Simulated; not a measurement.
# Nb3B2: a trial structure relaxed, part 2 of 3

Where does Nb3B2 go from the start given, tetradymite type (R-3m, No. 166)?

DFT PBE, scalar-relativistic, plane waves, PAW.

## 3. A loose first relaxation

Changes to input.yaml since step 2:

```diff
@@ -24 +24,6 @@
   eigenvalues: true
+relax:
+  adjacent_minimum: "off"
+  f_tol: 0.04
+  max_steps: 70
+  cell: { stress_tol: 0.4 }
```

Launch:

```bash
$ dft run input.yaml --threads 1 --pin off --max-ram 2560MiB --backend cpu --events-out ev --progress --plain --runs-dir out
```

The program printed:

```text
Warning: RAYON_NUM_THREADS=1 ignored (pool sized by the plan → 1); use --threads N
basis.fft_grid_basis auto: the FFT boxes are laid along the combinations [[1, 0, -1], [0, 1, -1], [0, 0, 1]] of the cell's own vectors, 3.185, 3.185 and 7.607 Å long. The dense box has 24×24×54 points. Along the cell's own vectors, as sized, it would have 54×54×54, 5.06 times as many. Of the 12 symmetry operations that the crystal satisfies within crystal.symmetry.tolerance (time reversal apart; of a slab, those that keep its plane) the dense box along the cell's own vectors carries 12, and the one as laid loses 8 of those. basis.fft_grid_basis: typed keeps the cell's own vectors: state it where this run's energies or levels are differenced outside the engine with another run's, or held beside a run that keeps those vectors.
Engine: dft, aarch64-unknown-linux-gnu
Pseudopotentials: kind: paw
Pseudopotential: Nb, paw, valence charge 13, recommended cutoff 420 eV (normal), Nb.paw
Pseudopotential: B, paw, valence charge 3, recommended cutoff 420 eV (normal), B.paw
Functional definition: PBE
  parameter kappa = 0.804
  parameter beta = 0.06672455060314922
  exchange = pbe_x(kappa = kappa, mu = beta*pi^2/3)
  correlation = pbe_c(beta = beta)
Crystal: 5 atoms, lattice volume = 64.843 Å³
Basis set: ecut = 420 eV, 1291 PW (Γ), FFT grids on a1−a3, a2−a3, a3, exchange–correlation on 48×48×108 points (8 copies of the dense FFT grid, shifted against one another)
Bands: 28, of which v1, the nominal top of the filled ones, is band 23 counted from 1 (22 counted from 0)
Symmetry: 12 space group operations
Space group: R-3m (ITA 166), of the structure as read, at distance tolerance 4.0e-5 Å
k-points: 32 of 216
Non-local potential: Nb, projectors of the file, l = 0: 3, l = 1: 2, l = 2: 2, l = 3: 1
Non-local potential: B, projectors of the file, l = 0: 2, l = 1: 2, l = 2: 1
PAW form: soft (Blöchl's): semilocal exchange-correlation on the pseudo side does not see the compensation charge
PAW one-centre angular grid: Nb, 590 points (default); XC on 64 Gauss nodes
PAW one-centre angular grid: B, 110 points (default); XC on 64 Gauss nodes
Initial density: superposition of atomic densities (neutral atoms: chi_scale 0, normalization atom), corrected by the library's trained network
Initial wavefunctions: pseudopotential atomic-orbital guess
Functional: x = pbe(κ = 0.804, μ = 0.2195149727645171), c = pbe(β = 0.06672455060314922)
SCF iter   1: F=—  HF=-13970.130573 eV  |F-HF|=—  |Δ(HF+E_count)|=         —  Δρ=6.69e-3  dr2=1.11e-1  ethr=1.77e-3  ⟨swp⟩=4.8  Hψ=3639  notcnv=0
preconditioner: auto → Kerker (q_TF=auto, 2.567 Å⁻¹)  [metal: Δε(μ)=0.006 eV  Ē_g=5.491 eV  σ=0.100 eV  W_gap=0.04  n_scr=24 (ndim 8)  ℏωp=21.1 eV  f_vac=0.000  D(μ)=2.82/eV (n_scr^D=30)]
SCF iter   2: F=—  HF=-13970.119453 eV  |F-HF|=—  |Δ(HF+E_count)|=   1.11e-2  Δρ=2.99e-3  dr2=1.72e-2  ethr=2.46e-4  ⟨swp⟩=1.0  Hψ=1152  notcnv=0
SCF iter   3: F=—  HF=-13970.117452 eV  |F-HF|=—  |Δ(HF+E_count)|=   2.00e-3  Δρ=9.31e-4  dr2=1.71e-3  ethr=3.82e-5  ⟨swp⟩=1.8  Hψ=994  notcnv=0
SCF iter   4: F=—  HF=-13970.117215 eV  |F-HF|=—  |Δ(HF+E_count)|=   2.37e-4  Δρ=2.29e-4  dr2=4.46e-5  ethr=3.80e-6  ⟨swp⟩=2.0  Hψ=1007  notcnv=0
SCF iter   5: F=—  HF=-13970.117199 eV  |F-HF|=—  |Δ(HF+E_count)|=   1.61e-5  Δρ=8.68e-5  dr2=1.55e-5  ethr=9.91e-8  ⟨swp⟩=2.0  Hψ=1391  notcnv=0
SCF iter   6: F=—  HF=-13970.117197 eV  |F-HF|=—  |Δ(HF+E_count)|=   1.87e-6  Δρ=1.99e-5  dr2=2.82e-7  ethr=3.44e-8  ⟨swp⟩=2.2  Hψ=1089  notcnv=0
SCF iter   7: F=-13970.117197 eV  HF=-13970.117197 eV  |F-HF|=4.02e-9  |Δ(HF+E_count)|=   3.09e-8  Δρ=3.56e-6  dr2=9.14e-9  ethr=2.22e-10  ⟨swp⟩=7.0  Hψ=3210  notcnv=0
SCF 1 converged in 7 iterations: F = -13970.117197 eV  dr2 = 9.14e-9
relax step   1: F+E_penalty+E_count = -13970.11719683 eV  Δ(F+E_penalty+E_count) = +0.000e0 eV  max|allowed force component| = 3.129e0 eV/Å  Δτ_max = 0.0000 Å  P = +10.112 GPa  Ω = 64.843 Å³  (7 SCF iters, dr2 threshold 1.00e-7 eV, accepted)
Crystal: 5 atoms, lattice volume = 69.052 Å³
Basis set: ecut = 420 eV, 1375 PW (Γ), FFT grids on a1−a3, a2−a3, a3, exchange–correlation on 48×48×108 points (8 copies of the dense FFT grid, shifted against one another)
Initial density: handed on by an earlier stage of this run
Initial wavefunctions: those handed on with the density
SCF iter   1: F=—  HF=-13971.326952 eV  |F-HF|=—  |Δ(HF+E_count)|=         —  Δρ=3.98e-2  dr2=6.15e0  ethr=3.10e-3  ⟨swp⟩=7.5  Hψ=4435  notcnv=0
preconditioner: auto → Kerker (q_TF=auto, 2.540 Å⁻¹)  [metal: Δε(μ)=0.040 eV  Ē_g=5.292 eV  σ=0.100 eV  W_gap=0.22  n_scr=22 (ndim 8)  ℏωp=20.5 eV  f_vac=0.000  D(μ)=3.28/eV (n_scr^D=30)]
SCF iter   2: F=—  HF=-13970.857599 eV  |F-HF|=—  |Δ(HF+E_count)|=   4.69e-1  Δρ=1.48e-2  dr2=4.75e-1  ethr=3.10e-3  ⟨swp⟩=2.3  Hψ=1331  notcnv=0  defer=29
SCF iter   3: F=—  HF=-13970.810638 eV  |F-HF|=—  |Δ(HF+E_count)|=   4.70e-2  Δρ=6.29e-3  dr2=7.75e-2  ethr=1.06e-3  ⟨swp⟩=1.7  Hψ=931  notcnv=0  defer=29
SCF iter   4: F=—  HF=-13970.799277 eV  |F-HF|=—  |Δ(HF+E_count)|=   1.14e-2  Δρ=1.45e-3  dr2=4.44e-3  ethr=1.72e-4  ⟨swp⟩=2.0  Hψ=1082  notcnv=0  defer=29
SCF iter   5: F=—  HF=-13970.798331 eV  |F-HF|=—  |Δ(HF+E_count)|=   9.46e-4  Δρ=5.55e-4  dr2=4.62e-4  ethr=9.87e-6  ⟨swp⟩=2.1  Hψ=1209  notcnv=0  defer=27
SCF iter   6: F=—  HF=-13970.798261 eV  |F-HF|=—  |Δ(HF+E_count)|=   7.02e-5  Δρ=1.05e-4  dr2=7.31e-6  ethr=1.03e-6  ⟨swp⟩=2.0  Hψ=1125  notcnv=0  defer=26
SCF iter   7: F=-13970.798261 eV  HF=-13970.798261 eV  |F-HF|=3.34e-7  |Δ(HF+E_count)|=   4.44e-7  Δρ=2.29e-5  dr2=4.99e-7  ethr=1.11e-9  ⟨swp⟩=8.8  Hψ=4166  notcnv=0
SCF 2 converged in 7 iterations: F = -13970.798261 eV  dr2 = 4.99e-7
relax step   2: F+E_penalty+E_count = -13970.79826053 eV  Δ(F+E_penalty+E_count) = -6.811e-1 eV  max|allowed force component| = 3.154e-1 eV/Å  Δτ_max = 0.1949 Å  P = -0.277 GPa  Ω = 69.052 Å³  energy of the carried Pulay correction = -2.273e-3 eV  (7 SCF iters, dr2 threshold 5.00e-7 eV, accepted)
Crystal: 5 atoms, lattice volume = 70.166 Å³
Basis set: ecut = 420 eV, 1405 PW (Γ), FFT grids on a1−a3, a2−a3, a3, exchange–correlation on 48×48×108 points (8 copies of the dense FFT grid, shifted against one another)
iter 1 solved again at ethr=3.19e-4 eV; its pass at ethr=3.10e-3 eV (dr2=1.44e-1 eV) is discarded
SCF iter   1: F=—  HF=-13970.855416 eV  |F-HF|=—  |Δ(HF+E_count)|=         —  Δρ=8.89e-3  dr2=1.43e-1  ethr=3.19e-4  ⟨swp⟩=1.0  Hψ=5513  notcnv=0
preconditioner: auto → Kerker (q_TF=auto, 2.534 Å⁻¹)  [metal: Δε(μ)=0.017 eV  Ē_g=5.092 eV  σ=0.100 eV  W_gap=0.09  n_scr=24 (ndim 8)  ℏωp=20.3 eV  f_vac=0.000  D(μ)=4.94/eV (n_scr^D=50)]
SCF iter   2: F=—  HF=-13970.840574 eV  |F-HF|=—  |Δ(HF+E_count)|=   1.48e-2  Δρ=5.08e-3  dr2=4.50e-2  ethr=3.18e-4  ⟨swp⟩=1.0  Hψ=896  notcnv=0
SCF iter   3: F=—  HF=-13970.832681 eV  |F-HF|=—  |Δ(HF+E_count)|=   7.89e-3  Δρ=5.93e-4  dr2=4.14e-4  ethr=9.99e-5  ⟨swp⟩=2.0  Hψ=1135  notcnv=0
SCF iter   4: F=—  HF=-13970.832581 eV  |F-HF|=—  |Δ(HF+E_count)|=   1.00e-4  Δρ=1.55e-4  dr2=2.07e-5  ethr=9.20e-7  ⟨swp⟩=2.0  Hψ=1227  notcnv=0
SCF iter   5: F=—  HF=-13970.832577 eV  |F-HF|=—  |Δ(HF+E_count)|=   3.58e-6  Δρ=4.13e-5  dr2=1.59e-6  ethr=4.59e-8  ⟨swp⟩=2.0  Hψ=1153  notcnv=0
SCF iter   6: F=-13970.832577 eV  HF=-13970.832577 eV  |F-HF|=3.32e-8  |Δ(HF+E_count)|=   3.34e-7  Δρ=8.28e-6  dr2=7.32e-8  ethr=1.11e-9  ⟨swp⟩=6.0  Hψ=3489  notcnv=0
SCF 3 converged in 6 iterations: F = -13970.832577 eV  dr2 = 7.32e-8
relax step   3: F+E_penalty+E_count = -13970.83257710 eV  Δ(F+E_penalty+E_count) = -3.432e-2 eV  max|allowed force component| = 5.051e-1 eV/Å  Δτ_max = 0.0640 Å  P = -2.804 GPa  Ω = 70.166 Å³  energy of the carried Pulay correction = -2.851e-3 eV  (6 SCF iters, dr2 threshold 5.00e-7 eV, accepted)
Crystal: 5 atoms, lattice volume = 68.730 Å³
Basis set: ecut = 420 eV, 1357 PW (Γ), FFT grids on a1−a3, a2−a3, a3, exchange–correlation on 48×48×108 points (8 copies of the dense FFT grid, shifted against one another)
iter 1 solved again at ethr=1.67e-4 eV; its pass at ethr=3.10e-3 eV (dr2=7.51e-2 eV) is discarded
SCF iter   1: F=—  HF=-13970.890545 eV  |F-HF|=—  |Δ(HF+E_count)|=         —  Δρ=6.05e-3  dr2=7.58e-2  ethr=1.67e-4  ⟨swp⟩=1.1  Hψ=4822  notcnv=0
preconditioner: auto → Kerker (q_TF=auto, 2.542 Å⁻¹)  [metal: Δε(μ)=0.004 eV  Ē_g=5.181 eV  σ=0.100 eV  W_gap=0.02  n_scr=24 (ndim 8)  ℏωp=20.5 eV  f_vac=0.000  D(μ)=4.84/eV (n_scr^D=50)]
SCF iter   2: F=—  HF=-13970.882669 eV  |F-HF|=—  |Δ(HF+E_count)|=   7.88e-3  Δρ=3.23e-3  dr2=2.21e-2  ethr=1.67e-4  ⟨swp⟩=1.1  Hψ=898  notcnv=0
SCF iter   3: F=—  HF=-13970.879145 eV  |F-HF|=—  |Δ(HF+E_count)|=   3.52e-3  Δρ=4.16e-4  dr2=2.97e-4  ethr=4.91e-5  ⟨swp⟩=2.1  Hψ=1072  notcnv=0
SCF iter   4: F=—  HF=-13970.879069 eV  |F-HF|=—  |Δ(HF+E_count)|=   7.54e-5  Δρ=1.06e-4  dr2=1.07e-5  ethr=6.59e-7  ⟨swp⟩=2.0  Hψ=1200  notcnv=0
SCF iter   5: F=—  HF=-13970.879067 eV  |F-HF|=—  |Δ(HF+E_count)|=   2.21e-6  Δρ=2.61e-5  dr2=7.11e-7  ethr=2.37e-8  ⟨swp⟩=2.0  Hψ=1190  notcnv=0
SCF iter   6: F=-13970.879067 eV  HF=-13970.879067 eV  |F-HF|=4.12e-9  |Δ(HF+E_count)|=   1.25e-7  Δρ=4.50e-6  dr2=1.49e-8  ethr=1.11e-9  ⟨swp⟩=5.4  Hψ=3440  notcnv=0
SCF 4 converged in 6 iterations: F = -13970.879067 eV  dr2 = 1.49e-8
relax step   4: F+E_penalty+E_count = -13970.87906691 eV  Δ(F+E_penalty+E_count) = -4.649e-2 eV  max|allowed force component| = 2.281e-1 eV/Å  Δτ_max = 0.0412 Å  P = +0.801 GPa  Ω = 68.730 Å³  energy of the carried Pulay correction = -2.104e-3 eV  (6 SCF iters, dr2 threshold 5.00e-7 eV, accepted)
Crystal: 5 atoms, lattice volume = 69.127 Å³
Basis set: ecut = 420 eV, 1369 PW (Γ), FFT grids on a1−a3, a2−a3, a3, exchange–correlation on 48×48×108 points (8 copies of the dense FFT grid, shifted against one another)
iter 1 solved again at ethr=6.68e-5 eV; its pass at ethr=3.10e-3 eV (dr2=3.01e-2 eV) is discarded
SCF iter   1: F=—  HF=-13970.884434 eV  |F-HF|=—  |Δ(HF+E_count)|=         —  Δρ=3.23e-3  dr2=2.96e-2  ethr=6.68e-5  ⟨swp⟩=1.0  Hψ=3854  notcnv=0
preconditioner: auto → Kerker (q_TF=auto, 2.540 Å⁻¹)  [metal: Δε(μ)=0.043 eV  Ē_g=5.123 eV  σ=0.100 eV  W_gap=0.23  n_scr=24 (ndim 8)  ℏωp=20.5 eV  f_vac=0.000  D(μ)=4.43/eV (n_scr^D=44)]
SCF iter   2: F=—  HF=-13970.882337 eV  |F-HF|=—  |Δ(HF+E_count)|=   2.10e-3  Δρ=1.69e-3  dr2=9.00e-3  ethr=6.57e-5  ⟨swp⟩=1.0  Hψ=896  notcnv=0
SCF iter   3: F=—  HF=-13970.881503 eV  |F-HF|=—  |Δ(HF+E_count)|=   8.35e-4  Δρ=1.85e-4  dr2=9.61e-5  ethr=2.00e-5  ⟨swp⟩=1.8  Hψ=979  notcnv=0
SCF iter   4: F=—  HF=-13970.881488 eV  |F-HF|=—  |Δ(HF+E_count)|=   1.50e-5  Δρ=4.65e-5  dr2=4.19e-6  ethr=2.13e-7  ⟨swp⟩=2.3  Hψ=1146  notcnv=0
iter 5 did not close the SCF: its close was put off for the readings that it lacked (scf_convergence_deferred on its scf_iter line)
SCF iter   5: F=-13970.881487 eV  HF=-13970.881487 eV  |F-HF|=1.04e-7  |Δ(HF+E_count)|=   7.52e-7  Δρ=1.34e-5  dr2=1.91e-7  ethr=9.31e-9  ⟨swp⟩=2.1  Hψ=1194  notcnv=0
SCF iter   6: F=-13970.881487 eV  HF=-13970.881487 eV  |F-HF|=3.41e-9  |Δ(HF+E_count)|=   4.17e-8  Δρ=2.96e-6  dr2=7.31e-9  ethr=4.24e-10  ⟨swp⟩=2.6  Hψ=3128  notcnv=0
SCF 5 converged in 6 iterations: F = -13970.881487 eV  dr2 = 7.31e-9
relax step   5: F+E_penalty+E_count = -13970.88148679 eV  Δ(F+E_penalty+E_count) = -2.420e-3 eV  max|allowed force component| = 8.870e-2 eV/Å  Δτ_max = 0.0143 Å  P = -0.893 GPa  Ω = 69.127 Å³  energy of the carried Pulay correction = -2.312e-3 eV  (6 SCF iters, dr2 threshold 5.00e-7 eV, accepted)
Crystal: 5 atoms, lattice volume = 68.741 Å³
iter 1 solved again at ethr=1.03e-6 eV; its pass at ethr=3.10e-3 eV (dr2=4.62e-4 eV) is discarded
SCF iter   1: F=—  HF=-13970.883609 eV  |F-HF|=—  |Δ(HF+E_count)|=         —  Δρ=7.96e-4  dr2=4.27e-4  ethr=1.03e-6  ⟨swp⟩=2.1  Hψ=4586  notcnv=0
preconditioner: auto → Kerker (q_TF=auto, 2.542 Å⁻¹)  [metal: Δε(μ)=0.067 eV  Ē_g=5.165 eV  σ=0.100 eV  W_gap=0.33  n_scr=24 (ndim 8)  ℏωp=20.5 eV  f_vac=0.000  D(μ)=3.90/eV (n_scr^D=42)]
SCF iter   2: F=—  HF=-13970.883549 eV  |F-HF|=—  |Δ(HF+E_count)|=   5.93e-5  Δρ=4.53e-4  dr2=1.30e-4  ethr=9.49e-7  ⟨swp⟩=1.2  Hψ=901  notcnv=0
SCF iter   3: F=—  HF=-13970.883523 eV  |F-HF|=—  |Δ(HF+E_count)|=   2.62e-5  Δρ=6.99e-5  dr2=4.38e-6  ethr=2.89e-7  ⟨swp⟩=2.0  Hψ=1183  notcnv=0
iter 4 did not close the SCF: its close was put off for the readings that it lacked (scf_convergence_deferred on its scf_iter line)
SCF iter   4: F=-13970.883522 eV  HF=-13970.883522 eV  |F-HF|=2.52e-7  |Δ(HF+E_count)|=   1.00e-6  Δρ=1.61e-5  dr2=3.76e-7  ethr=9.74e-9  ⟨swp⟩=2.0  Hψ=1210  notcnv=0
iter 5 did not close the SCF: its close was put off for the readings that it lacked (scf_convergence_deferred on its scf_iter line)
SCF iter   5: F=-13970.883522 eV  HF=-13970.883522 eV  |F-HF|=8.49e-9  |Δ(HF+E_count)|=   4.25e-8  Δρ=3.62e-6  dr2=1.42e-8  ethr=8.35e-10  ⟨swp⟩=2.0  Hψ=1147  notcnv=0
SCF iter   6: F=-13970.883522 eV  HF=-13970.883522 eV  |F-HF|=6.73e-10  |Δ(HF+E_count)|=   3.30e-9  Δρ=9.04e-7  dr2=1.06e-9  ethr=3.15e-11  ⟨swp⟩=1.2  Hψ=2258  notcnv=0
SCF 6 converged in 6 iterations: F = -13970.883522 eV  dr2 = 1.06e-9
relax step   6: F+E_penalty+E_count = -13970.88352215 eV  Δ(F+E_penalty+E_count) = -2.035e-3 eV  max|allowed force component| = 9.003e-3 eV/Å  Δτ_max = 0.0043 Å  P = +0.126 GPa  Ω = 68.741 Å³  energy of the carried Pulay correction = -2.110e-3 eV  (6 SCF iters, dr2 threshold 5.00e-7 eV, accepted)
Initial wavefunctions: pseudopotential atomic-orbital guess (no wavefunctions were taken with the density)
iter 1 solved again at ethr=3.87e-8 eV; its pass at ethr=3.10e-3 eV (dr2=1.74e-5 eV) is discarded
SCF iter   1: F=—  HF=-13970.886019 eV  |F-HF|=—  |Δ(HF+E_count)|=         —  Δρ=1.34e-4  dr2=1.48e-6  ethr=3.87e-8  ⟨swp⟩=3.1  Hψ=5798  notcnv=0
preconditioner: auto → Kerker (q_TF=auto, 2.542 Å⁻¹)  [metal: Δε(μ)=0.066 eV  Ē_g=5.164 eV  σ=0.100 eV  W_gap=0.33  n_scr=24 (ndim 8)  ℏωp=20.5 eV  f_vac=0.000  D(μ)=3.92/eV (n_scr^D=42)]
SCF iter   2: F=—  HF=-13970.886022 eV  |F-HF|=—  |Δ(HF+E_count)|=   2.95e-6  Δρ=7.09e-5  dr2=3.73e-7  ethr=3.30e-9  ⟨swp⟩=2.6  Hψ=1548  notcnv=0
SCF iter   3: F=—  HF=-13970.886024 eV  |F-HF|=—  |Δ(HF+E_count)|=   2.16e-6  Δρ=5.12e-6  dr2=4.44e-9  ethr=8.29e-10  ⟨swp⟩=2.1  Hψ=1588  notcnv=0
iter 4 did not close the SCF: its close was put off for the readings that it lacked (scf_convergence_deferred on its scf_iter line)
SCF iter   4: F=-13970.886024 eV  HF=-13970.886024 eV  |F-HF|=6.91e-11  |Δ(HF+E_count)|=   7.79e-9  Δρ=5.31e-7  dr2=1.73e-10  ethr=9.86e-12  ⟨swp⟩=2.0  Hψ=1224  notcnv=0
iter 5 did not close the SCF: its close was put off for the readings that it lacked (scf_convergence_deferred on its scf_iter line)
SCF iter   5: F=-13970.886024 eV  HF=-13970.886024 eV  |F-HF|=1.82e-12  |Δ(HF+E_count)|=  5.46e-12  Δρ=6.40e-8  dr2=4.43e-12  ethr=1.00e-12  ⟨swp⟩=1.0  Hψ=896  notcnv=0
SCF iter   6: F=-13970.886024 eV  HF=-13970.886024 eV  |F-HF|=3.64e-12  |Δ(HF+E_count)|=  1.82e-12  Δρ=1.61e-8  dr2=3.30e-13  ethr=1.00e-12  ⟨swp⟩=1.0  Hψ=1920  notcnv=0
SCF 7 converged in 6 iterations: F = -13970.886024 eV  dr2 = 3.30e-13
relax step   7: F+E_penalty+E_count = -13970.88602443 eV  Δ(F+E_penalty+E_count) = -2.502e-3 eV  max|allowed force component| = 8.848e-3 eV/Å  Δτ_max = 0.0000 Å  P = +0.154 GPa  Ω = 68.741 Å³  stress off target by 1.79e-1 GPa  SCF on the basis re-selected at this cell (its energy is not comparable with the rows above)  (6 SCF iters)
basis re-selected at this cell: Δ(F+E_penalty+E_count) = -2.502e-3 eV, ΔP = +0.028 GPa vs the last step (what re-selecting the basis moved, of the pressure what is left beyond the Pulay correction that the steps carried, after the strain that the cell walked since its last selection, with what the two solves' SCF thresholds leave and, on support functions, any second-order correction that the steps lacked; it is no measure of the basis error at this ecutwfc). This SCF's stress stands 1.79e-1 GPa from its target on what of the cell is left free (relax.cell.stress_tol is 4.00e-1 GPa) and its largest allowed force component is 8.85e-3 eV/Å (relax.f_tol is 4.00e-2 eV/Å): within both
SCF converged after 6 iterations
Free energy (F): -13970.886024 eV
Harris-Foulkes:  -13970.886024 eV  (|F-HF|=3.64e-12)
Internal energy: -13970.866411 eV  (E = F + TS)
E sigma→0 (E₀):  -13970.876218 eV
Entropy (-TS):   -0.019614 eV (-3.923 meV/atom)
Fermi energy:    15.697882 eV
--- Per-component energies (eV) ---
  E_band       = -228.221971
  E_kinetic    = 1277.818110
  E_local      = -2263.304815  (includes V_loc(G=0)·N_el)
  E_nonlocal   = 379.708554
  E_hartree    = 709.896409
  E_xc         = -591.660311
  E_vxc        = -716.116346  (∫ρ·V_xc dr)
  E_paw        = -9376.026464  (= ΣΔE_a)
  E_vpaw       = -326.120299  (= ΣTr[D̂ρ^β])
  E_aug_tail   = 0.000012  (compensation charges beyond the density's cutoff)
  E_ewald      = -4107.297907
  E_smearing   = -0.019614  (= −TS)
  E_closure    = 0.000000  (closes the sum)
  Σ components = -13970.886024   (vs F -13970.886024, Δ=0.00e0)
--- Forces (eV/Å), atoms counted from 1 ---
  atom   1  Nb     0.00000000     0.00000000     0.00000000
  atom   2  Nb     0.00000000    -0.00000000    -0.00191058
  atom   3  Nb     0.00000000     0.00000000     0.00191058
  atom   4  B      0.00000000    -0.00000000    -0.00884845
  atom   5  B      0.00000000     0.00000000     0.00884845
  max |Σ_I F_I| component: 6.94e-18 eV/Å
--- Stress (GPa, compression-positive) ---
        0.141964       0.000000       0.000000
        0.000000       0.141964       0.000000
        0.000000       0.000000       0.179127
  P = ⅓ Tr σ = 0.1544 GPa (1.544 kbar)
--- Band table (eV; the first three rows and the last of 32) ---
  k-point 0: bands = ["-38.7108", "-38.6258", "-38.6050", "-15.0616", "-14.9354", "-14.5489", "-14.5489", "-14.5044", "-14.5044", "-14.4363", "-14.4363", "-14.3984", "6.8394", "9.0585", "10.5629", "13.2571", "13.5292", "13.5292", "15.0167", "15.0167", "15.1330", "16.2792", "16.2792", "16.2901", "16.7287", "16.7287", "17.4538", "17.4538"]
  k-point 1: bands = ["-38.6908", "-38.6153", "-38.5970", "-15.0406", "-14.9310", "-14.6491", "-14.6000", "-14.5877", "-14.5585", "-14.5371", "-14.4493", "-14.4142", "7.4239", "9.1631", "11.2669", "12.8808", "13.7511", "13.7927", "13.9053", "14.5315", "14.8016", "15.2441", "15.9022", "16.3456", "16.8700", "16.8816", "18.4663", "18.4831"]
  k-point 2: bands = ["-38.6469", "-38.5942", "-38.5847", "-15.0350", "-15.0242", "-14.8702", "-14.7187", "-14.6618", "-14.6572", "-14.6041", "-14.4802", "-14.4794", "8.6898", "9.1943", "11.9291", "12.3730", "13.2952", "13.5371", "13.7757", "13.8528", "14.5967", "14.9944", "15.7781", "17.4146", "17.5606", "18.1717", "18.4722", "18.7967"]
  k-point 31: bands = ["-38.7003", "-38.6531", "-38.5882", "-15.1889", "-14.6657", "-14.5584", "-14.5584", "-14.5417", "-14.4837", "-14.4837", "-14.4474", "-14.4474", "7.1385", "8.3543", "10.9661", "13.5102", "13.7064", "13.7064", "14.6633", "14.6633", "15.1139", "15.7746", "15.7746", "15.9566", "17.6945", "17.6945", "17.7333", "17.7333"]
--- Relaxed structure (6 steps of the walk, 6 accepted, 1 SCFs on fresh bases) ---
  F+E_penalty+E_count = -13970.88602443 eV   max|allowed force component| = 8.848e-3 eV/Å   (the final SCF, on the basis selected at the relaxed cell)
  cell:  # Å, volume = 68.7413 Å³
    - [1.6155082649183585, 0.9327141316458476, 7.603415630948755]
    - [-1.6155082649183585, 0.9327141316458476, 7.603415630948755]
    - [-2.2001124394787058e-32, -1.8654282632401926, 7.603415630955072]
  atoms:
    - { symbol: Nb, position: [-1.2533552725074275e-19, -1.2533552725074254e-19, -1.2533552724865846e-19] }
    - { symbol: Nb, position: [0.2177688093891231, 0.2177688093891231, 0.2177688093891231] }
    - { symbol: Nb, position: [0.7822311906108768, 0.7822311906108768, 0.7822311906108766] }
    - { symbol: B, position: [0.3934633018618467, 0.3934633018618467, 0.39346330186184664] }
    - { symbol: B, position: [0.6065366981381533, 0.6065366981381533, 0.6065366981381531] }
```

Wall time 24 s (1 thread of Arm Neoverse V1, shared host); peak memory 0.36 GiB.

Step by step:

| step | energy from step 1 (eV/cell) | largest force component (eV/Å) | pressure (GPa) | volume (Å³) |
| --- | --- | --- | --- | --- |
| 1 | 0.0000 | 3.1288 | 10.11 | 64.84 |
| 2 | -0.6811 | 0.3154 | -0.28 | 69.05 |
| 3 | -0.7154 | 0.5051 | -2.80 | 70.17 |
| 4 | -0.7619 | 0.2281 | 0.80 | 68.73 |
| 5 | -0.7643 | 0.0887 | -0.89 | 69.13 |
| 6 | -0.7663 | 0.0090 | 0.13 | 68.74 |
| 7 | -0.7688 | 0.0088 | 0.15 | 68.74 |

Step 1 is the start. Step 7 repeats the geometry before it on a plane-wave basis chosen anew for that cell, so its energy need not be comparable with the rows above.

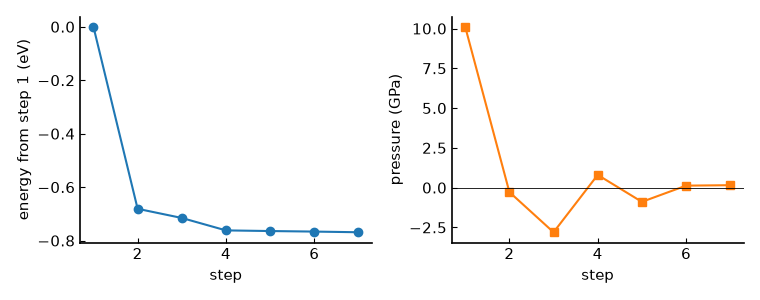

Energy and pressure along the relaxation.

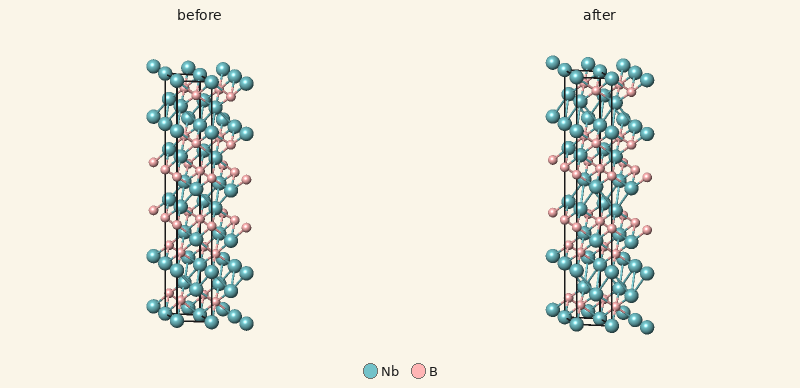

The structure before (left) and after (right) the relaxation, drawn at the same scale.

Lengths and angles in the start's conventional setting:

|  | before | after | change |
| --- | --- | --- | --- |
| a (Å) | 3.185 | 3.231 | +1.4 % |
| b (Å) | 3.185 | 3.231 | +1.4 % |
| c (Å) | 22.145 | 22.810 | +3.0 % |
| volume (Å³/atom) | 12.97 | 13.75 | +6.0 % |
| shortest distance (Å) | 2.232 | 2.254 | +0.9 % |
| space group (0.01 Å) | R-3m | R-3m | same |

Forces and stress were held to the start's 12 operations: a distortion of lower symmetry was not tested.

[end of part 2 of 3]
